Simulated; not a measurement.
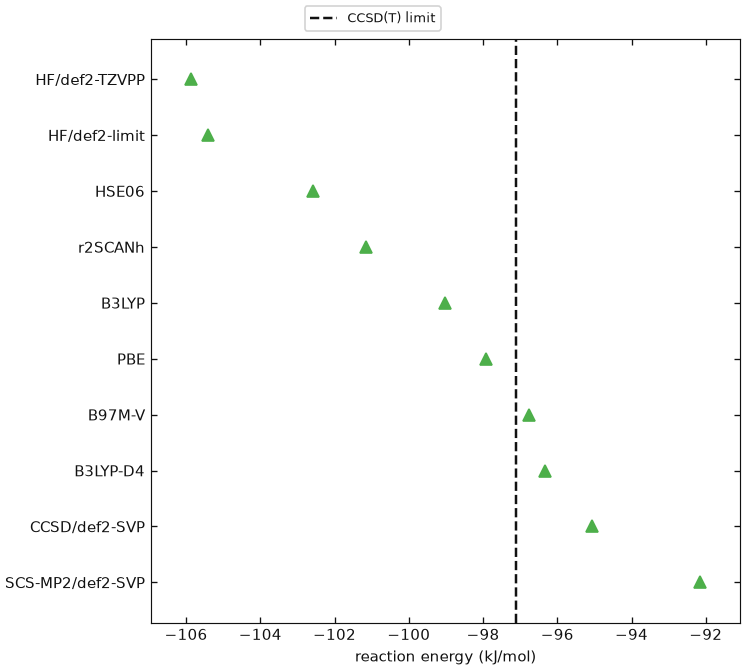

Electronic reaction energy of C₂H₅FSeSi (FC1([SeH])C[SiH2]1) + SiH₄Se ([SiH3][SeH]) → SiH₄Se₂ ([SeH][SiH2][SeH]) + C₂H₅FSi (FC1C[SiH2]1) (SMILES in brackets) at several levels (functionals in def2-TZVPP unless a basis is named), isolated molecules at PBE0-D4 triple-zeta geometries, minima by their frequencies, no zero-point or thermal terms. The line is frozen-core CCSD(T) at the basis limit (MP2 extrapolated from triple and quadruple zeta, plus CCSD(T) less MP2 in a smaller set). No dispersion term is added to HSE06, r2SCANh, B3LYP and PBE. The distance of CCSD/def2-SVP and SCS-MP2/def2-SVP to the limit includes basis error. The limit lies 4.1 kJ/mol from CCSD(T)/def2-TZVPP, so the line itself is uncertain by a part of that.

Which level comes closest to the line (CCSD(T) limit), and which misses most?

Answer. Closest B97M-V (−96.8 kJ/mol), against −97.1 kJ/mol; farthest HF/def2-TZVPP (−105.9 kJ/mol).

What range do the values span, the line included?

Answer. From −105.9 kJ/mol (HF/def2-TZVPP) to −92.2 kJ/mol (SCS-MP2/def2-SVP).

Caveats: no scalar relativity up to krypton; outer-core shells are correlated without core-valence functions, which makes the correlated values less sure.
